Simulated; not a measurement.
# Atomic motion in the optical modes of Ta₂N

A single layer of Ta₂N with a hexagonal cell, 2.3 Å from its lowest to its highest nuclei. Drawn are two of the zone-centre modes. The arrows give direction and relative size of each atom's displacement. Modes computed with PBE by linear response (a plane-wave cutoff of 420 eV and 18 × 18 × 1 k-points).

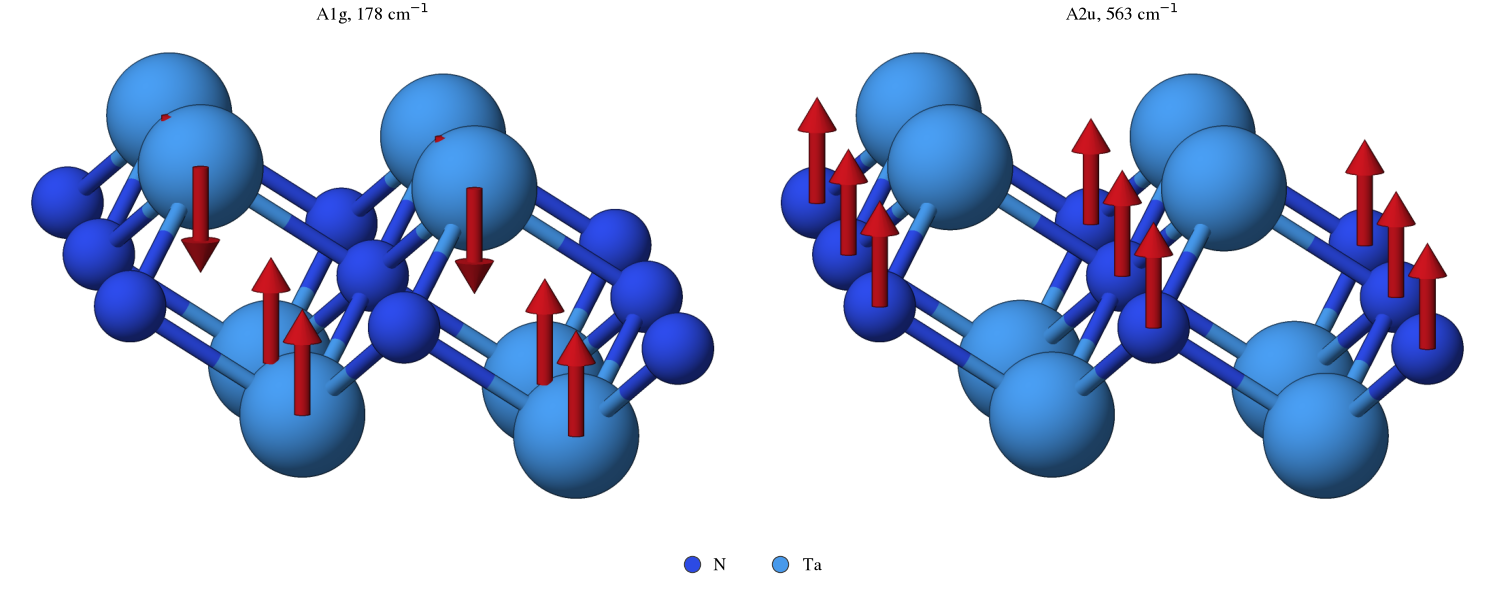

- The A1g mode at 178 cm⁻¹: the N atom stays at rest and the Ta atoms move.
- The A2u mode at 563 cm⁻¹: N has 96 % of the kinetic energy.

Cost of the run (DFPT phonons, PBE, Ta2N, 3 atoms, k-mesh 18×18×1, cutoff 420 eV): 94 s of wall time on 4 threads of Arm Neoverse V1, shared host.
